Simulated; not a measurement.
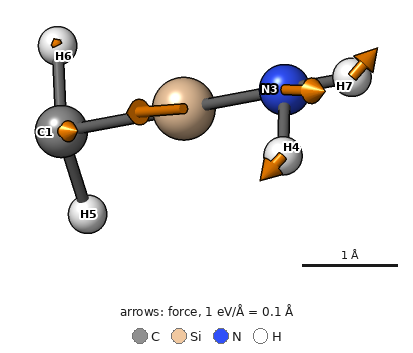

Starting geometry of CH4NSi (charge +1) with the computed forces as orange arrows. A ball-and-stick model, seen from a free direction.

Method: RKS PBE-D4/def2-SVP.

Input file:
```yaml
crystal:
  periodic: [false, false, false]
  atoms:
    - {symbol: C, position_ang: [-0.959085, 0.617060, -0.401722]}
    - {symbol: Si, position_ang: [0.487639, -0.315409, 0.203491]}
    - {symbol: N, position_ang: [1.678951, -1.079687, 0.703516]}
    - {symbol: H, position_ang: [1.960433, -1.848715, 0.095434]}
    - {symbol: H, position_ang: [-0.640930, 1.214662, -1.261064]}
    - {symbol: H, position_ang: [-1.311370, 1.259176, 0.410938]}
    - {symbol: H, position_ang: [2.474371, -1.592338, 1.036304]}
basis:
  gaussian: {orbitals: def2-SVP}
total_charge: 1
hamiltonian: {xc: pbe, dispersion: d4}
relax: {f_tol: 0.03, max_steps: 250}
```

Launched with:
```bash
dft run in.yaml --threads 2 --pin off --events-out ev --progress --plain --max-ram 4352MiB
```

> What follows when this structure is relaxed?

It isn't relaxed: the largest force vector, on Si2, is 10.18 eV/Å. The final displacements have little in common with the starting forces (cosine between the two patterns 0.23). Over 9 accepted moves (10 points after the start) the energy falls by 3.074 eV. The largest force component goes from 7.5 to 0.019 eV/Å. The line search rejected the trial step at point 8 of the run, counted from 0. The atom that moves furthest after the best rigid fit is H4 (0.61 Å). Largest moves by element: H 0.61 Å, Si 0.59 Å, C 0.27 Å, N 0.24 Å. Among the contacts that change: Si2–N3 1.501 → 1.665 Å, C1–Si2 1.824 → 1.742 Å, N3–H7 1.003 → 1.029 Å, C1–H5 1.094 → 1.110 Å. Bond angles that change, for instance: Si2–N3–H7 179.9° → 123.2°, H4–N3–H7 66.0° → 113.6°, C1–Si2–N3 179.9° → 137.4°.

The run behind this (7 atoms in its input) took 18 s (wall time) on 2 threads of Intel Xeon Platinum 8259CL. The host was shared, and the program was a development build.
